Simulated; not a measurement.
## Mo2COS MXene monolayer: dipole of the cell against applied field, fitted and tested on a withheld row

System: Mo2COS MXene monolayer, 1 S, 2 Mo, 1 C and 1 O in the cell. Cell as run: a = 3.025, b = 3.025, c = 23.028 Å, angles 90.0, 90.0, 120.0°, 5 atoms. From the study “Mo2COS MXene monolayer in a perpendicular field”.

Method: plane-wave DFT, RPBE-D3(BJ), built-in PAW; response to a field along the normal, atoms held. There is no gap over 0.03 eV, with or without the field. The main runs have no spin polarisation; a magnetic state could lie lower and would change these results. The field series itself is without spin-orbit coupling. RPBE with D3(BJ) overbinds, and the relaxed cell is some per cent too small.

Computed values, one withheld:

```
applied field (V/Å)  dipole of the cell (e·Å)
               -0.2                   -0.1150
               -0.1                   -0.0862
                  0                   -0.0573
                0.1                   -0.0285
                0.2                         ?
               0.35                    0.0438
```

What dipole of the cell should the row at applied field = 0.2 V/Å hold? Fit a suitable law to the other rows.

**Law.** In a weak field the induced dipole is proportional to the field, so the points should lie on a straight line whose intercept is the permanent dipole. In symbols, p = c0 + c1 F, with dipole of the cell in e·Å.

**Fit.** Least squares on 5 rows: the means are 0.03 for F and -0.04864 for the value; the sums about the means are Sxx = 0.178 and Sxy = 0.051396. So c1 = Sxy/Sxx = 0.288742 and c0 = -0.04864 − c1 × 0.03 = -0.057302.

```
applied field (V/Å)  computed       fit  computed − fit
               -0.2   -0.1150  -0.11505         0.00005
               -0.1   -0.0862  -0.08618        -0.00002
                  0   -0.0573  -0.05730         0.00000
                0.1   -0.0285  -0.02843        -0.00007
               0.35    0.0438   0.04376         0.00004
```

The slope, 0.289 e Å²/V, is the response of the cell; times 14.40 eV Å it is a polarisability volume α of 4.16 Å³. Over the cell's area of 7.922 Å², 4πα/A = 6.6 Å, which in a slab model is d (1 − 1/ε).

**Prediction.** At applied field = 0.2 V/Å the law predicts 0.00045 e·Å. The computed value is 0.0004 e·Å, within one unit of its last digit of the prediction. The row lies between fitted rows, so this is an interpolation. The miss is of the size of the rounding of the printed values.

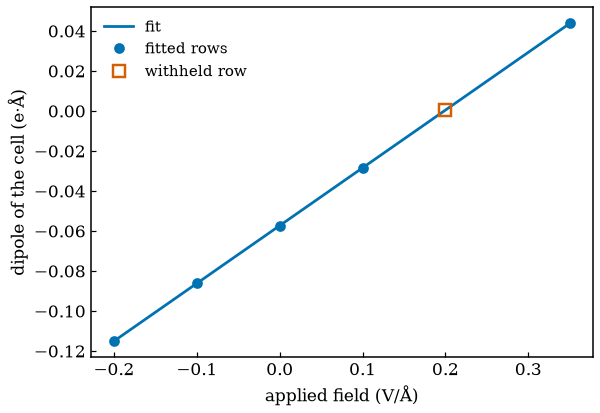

The rows, the fitted law and the withheld row.

Wall times in the study that this comes from, which may hold more runs than are used here (RPBE-D3(BJ), Mo2CSO, 5 atoms, k-mesh 18×18×1, cutoff 420 eV), all on 2 threads of Arm Neoverse N1, shared host:

| run | runs | wall time |
| --- | --- | --- |
| SCF, bands and DOS | 2 | 68 to 76 s each |
| SCF and bands | 4 | 46 to 51 s each |

[Logs are printed without paths, hosts, clocks, repeated set-up lines and the standing remarks that a program may print on its own settings, such as how far it seeks lower states.]

[Hosts, paths, dates, database ids (printed as entryN), source tags and the programs' standing remarks are cut or masked in the printed files.]

[Maps of the electrostatic potential energy from the program leave out the sawtooth potential of an applied field or a dipole correction, so their vacuum need not be flat; planar profiles and work functions include it.]
